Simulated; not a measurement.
# Ca3Mn: one candidate structure

Where does Ca3Mn go from the start given, A15 type (Pm-3n, No. 223)?

Computed with an electronic-structure code (DFT PBE, scalar-relativistic, plane waves, PAW, unless a step's input says otherwise).

### 1 The system as given

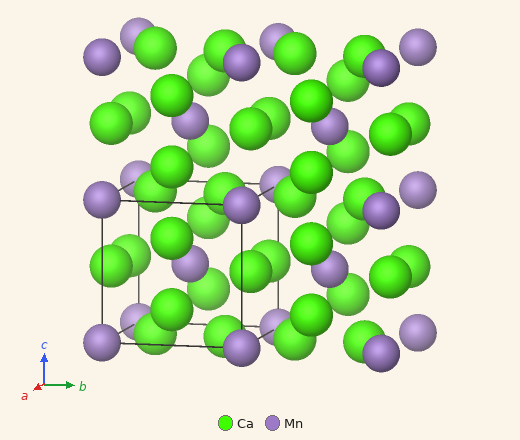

Start, viewed slightly off an axis; calcium green, manganese light purple. 1×2×2 cells are drawn. Atoms on the faces are drawn again on the opposite ones.

As a file:

```cif
data_structure
_symmetry_space_group_name_H-M 'Pm-3n'
_symmetry_Int_Tables_number 223
_cell_length_a 5.8717
_cell_length_b 5.8717
_cell_length_c 5.8717
_cell_angle_alpha 90.000
_cell_angle_beta 90.000
_cell_angle_gamma 90.000
_cell_volume 202.44
loop_
_atom_site_label
_atom_site_type_symbol
_atom_site_symmetry_multiplicity
_atom_site_Wyckoff_symbol
_atom_site_fract_x
_atom_site_fract_y
_atom_site_fract_z
_atom_site_occupancy
Ca1 Ca 6 c 0.00000 0.50000 0.25000 1
Mn1 Mn 2 a 0.00000 0.00000 0.00000 1
```

### 2 Quick check of gap, pressure and forces

Input file input.yaml:

```yaml
crystal:
  lattice:
    - [5.8717424026, 0.0, 0.0]
    - [0.0, 5.8717424026, 0.0]
    - [0.0, 0.0, 5.8717424026]
  atoms:
    - { symbol: Ca, position: [0.0, 0.5, 0.25] }
    - { symbol: Ca, position: [0.0, 0.5, 0.75] }
    - { symbol: Ca, position: [0.25, 0.0, 0.5] }
    - { symbol: Ca, position: [0.75, 0.0, 0.5] }
    - { symbol: Ca, position: [0.5, 0.75, 0.0] }
    - { symbol: Ca, position: [0.5, 0.25, 0.0] }
    - { symbol: Mn, position: [0.0, 0.0, 0.0], spin: 4.0 }
    - { symbol: Mn, position: [0.5, 0.5, 0.5], spin: 4.0 }
basis:
  ecutwfc: 420
kpoints:
  mp_grid: { grid: [4, 4, 4] }
hamiltonian:
  xc: pbe
scf:
  occupations: { method: gaussian, width: 0.1 }
  lower_state_search: "off"
output:
  forces: true
  stress: true
  eigenvalues: true
  populations: true
magnetization:
  spin_polarized: true
```

The run is started by

```console
> dft run input.yaml --threads 1 --pin off --max-ram 2560MiB --backend cpu --events-out ev --progress --plain --runs-dir out
```

Log:

```text
[... 44 lines left out ...]
SCF 1 converged in 14 iterations: F = -18694.057513 eV  dr2 = 2.69e-8
SCF converged after 14 iterations
Magnetization: 7.2898 μB (48.6449 up, 41.3551 down)
Absolute magnetization: 10.1510 μB (∫|ρ↑−ρ↓|, with the PAW one-centre terms)
Spin contamination: 1.5560 ħ² per cell (⟨S²⟩ above its minimum at these occupations)
Per-site moments (μB) at R_I (Å): [(-0.08037531079916184, 1.2110468705362498), (-0.0803753107991619, 1.2110468705362498), (-0.08037531079916177, 1.2110468705362498), (-0.08037531079916246, 1.2110468705362498), (-0.08037531079916262, 1.2110468705362498), (-0.08037531079916263, 1.2110468705362498), (4.039394571837564, 1.3539915632287212), (4.039394571837561, 1.3539915632287212)]
Free energy (F): -18694.057513 eV
Harris-Foulkes:  -18694.057513 eV  (|F-HF|=1.58e-8)
Internal energy: -18693.972153 eV  (E = F + TS)
E sigma→0 (E₀):  -18694.014833 eV
Entropy (-TS):   -0.085360 eV (-10.670 meV/atom)
Fermi energy:    9.055948 eV
--- Per-component energies (eV) ---
  E_band       = -1428.789900
  E_kinetic    = 2282.609851
  E_local      = -9242.515749  (includes V_loc(G=0)·N_el)
  E_nonlocal   = 883.335592
  E_hartree    = 3480.825104
  E_xc         = -1049.465087
  E_vxc        = -1316.372693  (∫ρ·V_xc dr)
  E_paw        = -7758.804194  (= ΣΔE_a)
  E_vpaw       = -997.482192  (= ΣTr[D̂ρ^β])
  E_aug_tail   = -0.000057  (compensation charges beyond the density's cutoff)
  E_ewald      = -7289.957614
  E_smearing   = -0.085360  (= −TS)
  E_closure    = 0.000000  (closes the sum)
  Σ components = -18694.057513   (vs F -18694.057513, Δ=0.00e0)
--- Forces (eV/Å), atoms counted from 1 ---
  atom   1  Ca    -0.00000000     0.00000000    -0.00000000
  atom   2  Ca    -0.00000000    -0.00000000    -0.00000000
  atom   3  Ca     0.00000000     0.00000000     0.00000000
  atom   4  Ca     0.00000000    -0.00000000     0.00000000
  atom   5  Ca    -0.00000000     0.00000000     0.00000000
  atom   6  Ca     0.00000000    -0.00000000     0.00000000
  atom   7  Mn     0.00000000    -0.00000000     0.00000000
  atom   8  Mn     0.00000000     0.00000000    -0.00000000
  max |Σ_I F_I| component: 5.64e-18 eV/Å
--- Stress (GPa, compression-positive) ---
        9.290154      -0.000000       0.000000
        0.000000       9.290154       0.000000
        0.000000       0.000000       9.290154
  P = ⅓ Tr σ = 9.2902 GPa (92.902 kbar)
--- Band table (eV; the first three rows and the last of 20) ---
  k-point 0 ↑: bands = ["-72.3444", "-72.3444", "-41.0809", "-41.0809", "-41.0809", "-41.0809", "-41.0809", "-41.0809", "-32.1491", "-32.1060", "-32.1060", "-31.9801", "-31.9801", "-31.9801", "-13.8028", "-13.8028", "-13.7115", "-13.2274", "-13.2274", "-13.2274", "-13.0132", "-13.0132", "-13.0132", "-13.0012", "-13.0012", "-13.0012", "-12.9466", "-12.9466", "-12.9466", "-12.7878", "-12.7878", "-12.7878", "3.7231", "6.0995", "6.0995", "6.1388", "6.2573", "6.2573", "6.2573", "6.3313", "6.3313", "6.4367", "6.4367", "6.4367", "8.1717", "8.1717", "8.1717", "9.0093", "9.0093", "9.0093", "9.1834", "9.1834", "9.4240", "9.4240", "9.4240", "10.0165", "10.6106", "11.1094", "11.1094"]
  k-point 1 ↑: bands = ["-72.3444", "-72.3444", "-41.0809", "-41.0809", "-41.0809", "-41.0809", "-41.0809", "-41.0809", "-32.1395", "-32.1108", "-32.0912", "-32.0005", "-31.9801", "-31.9801", "-13.7967", "-13.7669", "-13.6237", "-13.2237", "-13.2237", "-13.1914", "-13.0413", "-13.0413", "-13.0343", "-13.0035", "-12.9673", "-12.9673", "-12.9565", "-12.9558", "-12.9558", "-12.9389", "-12.7884", "-12.7884", "4.0381", "5.7862", "6.1200", "6.1622", "6.2404", "6.2404", "6.2784", "6.3035", "6.3298", "6.3846", "6.3846", "6.4043", "7.7692", "8.3137", "8.3137", "8.3373", "9.0448", "9.0448", "9.5225", "9.5225", "9.5404", "9.6767", "9.8799", "10.2892", "10.7272", "11.0872", "11.1132"]
  k-point 2 ↑: bands = ["-72.3444", "-72.3444", "-41.0809", "-41.0809", "-41.0809", "-41.0809", "-41.0809", "-41.0809", "-32.1232", "-32.1232", "-32.0481", "-32.0481", "-31.9801", "-31.9801", "-13.7803", "-13.7803", "-13.2957", "-13.2957", "-13.2206", "-13.2206", "-13.1091", "-13.1091", "-13.0495", "-13.0495", "-12.9801", "-12.9801", "-12.9721", "-12.9721", "-12.9454", "-12.9454", "-12.7891", "-12.7891", "4.8674", "4.8674", "6.1880", "6.1880", "6.2185", "6.2185", "6.2984", "6.2984", "6.3357", "6.3357", "6.3448", "6.3448", "7.7583", "7.7583", "8.4262", "8.4262", "9.1316", "9.1316", "9.6301", "9.6301", "10.1337", "10.1337", "10.2800", "10.2800", "10.9560", "10.9560", "11.0582"]
  k-point 9 ↓: bands = ["-68.3899", "-68.3899", "-37.1965", "-37.1965", "-37.1965", "-37.1965", "-37.1965", "-37.1965", "-32.1108", "-32.1108", "-32.1108", "-32.1108", "-32.1108", "-32.1108", "-13.3982", "-13.3982", "-13.3982", "-13.3982", "-13.3982", "-13.3982", "-13.2452", "-13.2452", "-13.0899", "-13.0899", "-13.0899", "-13.0899", "-13.0899", "-13.0899", "-13.0357", "-13.0357", "-13.0357", "-13.0357", "6.7396", "6.7396", "7.2792", "7.2792", "7.2792", "7.2792", "7.2792", "7.2792", "9.1623", "9.1623", "9.1623", "9.1623", "9.6368", "9.6368", "9.6368", "9.6368", "9.6368", "9.6368", "10.3508", "10.3508", "10.3508", "10.3508", "10.3508", "10.3508", "11.8690", "11.8690", "11.8690"]
--- Löwdin populations: 8 sites ---
  site symbol       q [e]    m [muB]
     0     Ca      9.2690    -0.0530
     1     Ca      9.2690    -0.0530
     2     Ca      9.2690    -0.0530
     3     Ca      9.2690    -0.0530
     4     Ca      9.2690    -0.0530
     5     Ca      9.2690    -0.0530
     6     Mn     15.2273     4.0222
     7     Mn     15.2273     4.0222
  spilling = 0.043679 (of n_electrons = 90.000000)
```

Wall time 11 s (1 thread of Intel Xeon 6975P-C (Granite Rapids), shared host); peak memory 0.58 GiB.

Site by site:

| atom | moment in the atom's sphere (μB) | Löwdin electrons |
| --- | --- | --- |
| Ca1 | -0.08 | 9.27 |
| Ca2 | -0.08 | 9.27 |
| Ca3 | -0.08 | 9.27 |
| Ca4 | -0.08 | 9.27 |
| Ca5 | -0.08 | 9.27 |
| Ca6 | -0.08 | 9.27 |
| Mn7 | 4.04 | 15.23 |
| Mn8 | 4.04 | 15.23 |

The Löwdin counts miss 3.93 of the 90 electrons, which the atomic orbitals do not span, so they are no charges.

Read-out: pressure 9.3 GPa, largest force 0.00 eV/Å, gap on this mesh none (metal). With stress or forces this large, a rough relaxation on a coarse mesh goes ahead of the careful one.

(Continued in part 2 of 3.)
